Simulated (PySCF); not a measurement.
# Run report: BNH4, frequency calculation

The run: frequency calculation of BNH4. Method and program: RKS PBE0-D4/def2-TZVP, density fitting (PySCF 2.14.0).

The geometry comes from this level: PBE0-D4/def2-TZVP.

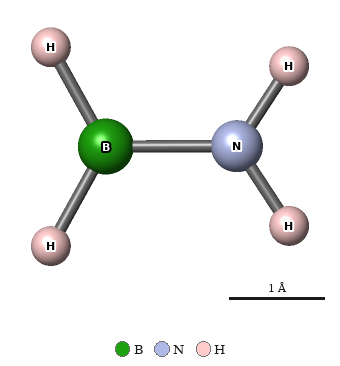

*The input geometry (ball-and-stick view, seen on its broad side).*

Bond lengths as drawn: B–H 1.20 Å, B–N 1.38 Å and H–N 1.01 Å.

## Results in brief

- outcome: converged
- total energy: −2230.3661 eV
- hardware: 4 threads of Arm Neoverse V2, 23 GiB of memory available, shared host
- wall time: 29 s (CPU time 1.7 min)
- peak memory: 1.1 GiB

## Input
```python
import json, numpy as np
from pyscf import gto, scf, dft, mp, cc
EV, BOHR = 27.211386245988, 0.529177210903
mol = gto.M(atom="""
B -1.468902 -0.163950 -0.614695
N -1.895949 1.066403 -1.085830
H -0.851558 -0.882840 -1.345909
H -1.726982 -0.475333 0.511846
H -2.418241 1.719658 -0.527048
H -1.714496 1.392250 -2.019989
""", basis="def2-tzvp", charge=0, spin=0, max_memory=8670, verbose=0)
def mean_field(mol, dm=None):
    mf = dft.RKS(mol, xc="pbe0").density_fit()
    mf.conv_tol = 1e-9; mf.grids.level = 4
    mf.kernel(dm0=dm)
    if not mf.converged: mf = mf.newton().run(mf.mo_coeff, mf.mo_occ)
    assert mf.converged
    return mf
def d4(mol):
    from pyscf.dispersion.dftd4 import DFTD4Dispersion
    real = gto.M(atom=[(mol.atom_pure_symbol(i), mol.atom_coord(i)) for i in range(6)], unit='B', charge=mol.charge, spin=None, basis='def2-svp', verbose=0)
    r = DFTD4Dispersion(real, xc="pbe0", atm=True).get_dispersion(grad=True); return r["energy"], r["gradient"]
def energy_and_gradient(mol, dm=None):
    mf = mean_field(mol, dm); e, g = d4(mol)
    return mf, (mf.e_tot + e) * EV, (mf.nuc_grad_method().kernel()[:6] + g) * EV / BOHR
out = {}
from pyscf.hessian import thermo
mf = mean_field(mol); n = mol.natm; h = mf.Hessian().kernel(); x0 = mol.atom_coords()
for i in range(n):
    for a in range(3):
        g = []
        for s in (1, -1):
            x = x0.copy(); x[i, a] += s * 0.005; g.append(d4(mol.set_geom_(x, unit='B', inplace=False))[1])
        h[i, :, a, :] += (g[0] - g[1]) / 0.01
for i in range(n): h[i, i] -= h[i].sum(0)  # translational sum rule: the analytic Hessian lacks the grid's response
w = thermo.harmonic_analysis(mol, h, imaginary_freq=False)['freq_wavenumber']; r = w[w > 0] * 1.239842e-4; T = [298.15, 498.15, 698.15, 898.15]
print("Vibrations: " + " ".join(f"{a:.2f}" for a in w) + f" cm⁻¹, zero-point energy {r.sum() / 2:.6f} eV")
A = [r.sum() / 2 + 8.617333e-5 * t * np.log(1 - np.exp(-r / 8.617333e-5 / t)).sum() for t in T]
out.update(energy=(mf.e_tot + d4(mol)[0]) * EV, converged=True, hessian=(h.transpose(0, 2, 1, 3).reshape(3 * n, -1) * EV / BOHR**2).round(5).tolist(), temperatures=T, free_energy=A)
out['s2'] = mf.spin_square()[0]; out['nelec'] = mol.nelec
print(f"Total energy {out['energy']:.6f} eV, <S^2> {out['s2']:.4f}")
json.dump(out, open("out.json", "w"), default=float)
```

Launch command:
```bash
OMP_NUM_THREADS=4 python run.py
```

## What the program printed
```
Vibrations: 628.32 742.34 860.25 1009.95 1135.17 1153.13 1372.75 1645.29 2576.31 2658.22 3615.43 3709.60 cm⁻¹, zero-point energy 1.308453 eV
Total energy -2230.366117 eV, <S^2> 0.0000
```

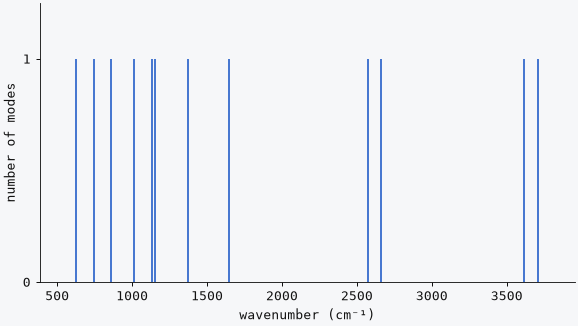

*Harmonic vibrational wavenumbers from the force constants; neighbouring modes closer than 14 cm⁻¹ are counted in one stick.*

12 modes from 628 to 3710 cm⁻¹, none imaginary.
